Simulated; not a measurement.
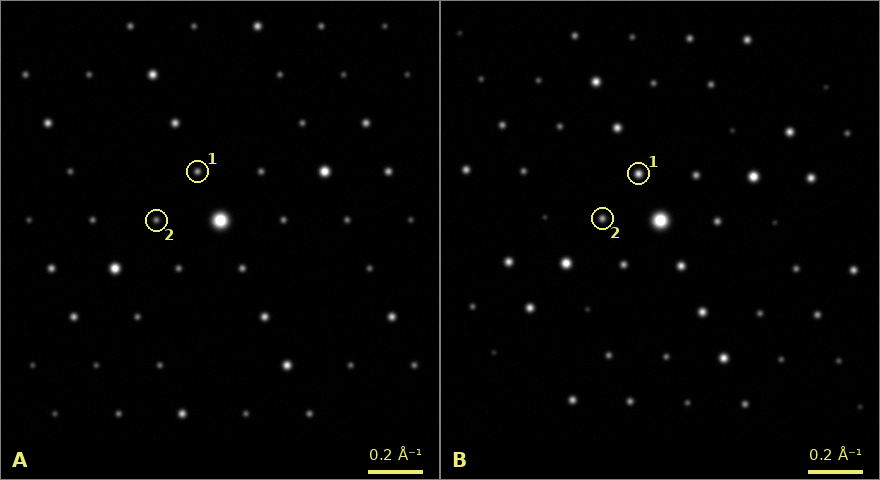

Kinematic electron diffraction patterns (300 kV, B = 0.5 Å², same scale) along [011] of the run's own cell, for the start and the end of one relaxation of SrBe2 with DFT, PAW plane waves, r2scan. k mesh 6×6×4. The start is a generated model structure, and the relaxation ends in the nearest stationary point of its symmetry, not necessarily the ground state. Spot 1 is -1 0 0 and spot 2 is 0 -1 1 in both.

Start structure:

```
CELL_PARAMETERS angstrom
6.13832 0.00000 0.00000
-3.06916 5.31594 0.00000
0.00000 0.00000 9.96263
ATOMIC_POSITIONS crystal
Be 0.00000 0.00000 0.00000
Be 0.00000 0.00000 0.50000
Sr 0.33330 0.66670 0.06200
Sr 0.66660 0.33330 0.56200
Sr 0.33330 0.66670 0.43800
Sr 0.66670 0.33340 0.93800
Be 0.82930 0.65860 0.25000
Be 0.17070 0.82930 0.75000
Be 0.34140 0.17070 0.25000
Be 0.17070 0.34140 0.75000
Be 0.82930 0.17070 0.25000
Be 0.65860 0.82930 0.75000
```

Which pattern belongs to the start structure, and which to the relaxed one?

Answer. B is the start: its cell gives d(1) = 5.316 Å, d(2) = 4.690 Å and an angle of 63.8°. A is the relaxed structure, with d(1) = 5.054 Å (-4.9 %), d(2) = 4.239 Å (-9.6 %) and 65.2°.

Name reflections whose intensity changes strongly on relaxation.

Answer. 2 1 -1 fades out of sight; 1 0 0 goes from 35 to 9.4 % of the strongest spot; 0 1 -1 goes from 13 to 5.7 % of the strongest spot; 1 -3 3 goes from 35 to 17 % of the strongest spot.

What did the relaxation do to the structure and the energy?

Answer. The volume changed by -29.3 % to 19.14 Å³ an atom; with the mean shift removed, the atoms moved by up to 0.52 Å relative to the cell; the space group stayed P6_3/mmc (No. 194); the free energy fell by 550 meV an atom. Relaxed cell: a = 5.835 Å, b = 5.835 Å, c = 7.788 Å, α = 90.00°, β = 90.00°, γ = 120.00°.

Run time: the run behind this (12 atoms in its input) needed 5.6 min of wall time on 2 threads of Arm Neoverse V1, with a peak memory of 1.3 GiB. The command was `dft run input.yaml --threads 2 --pin off --max-ram 2560MiB --backend cpu --events-out ev --progress --plain --runs-dir out`. The host was shared, and the program was a development build.
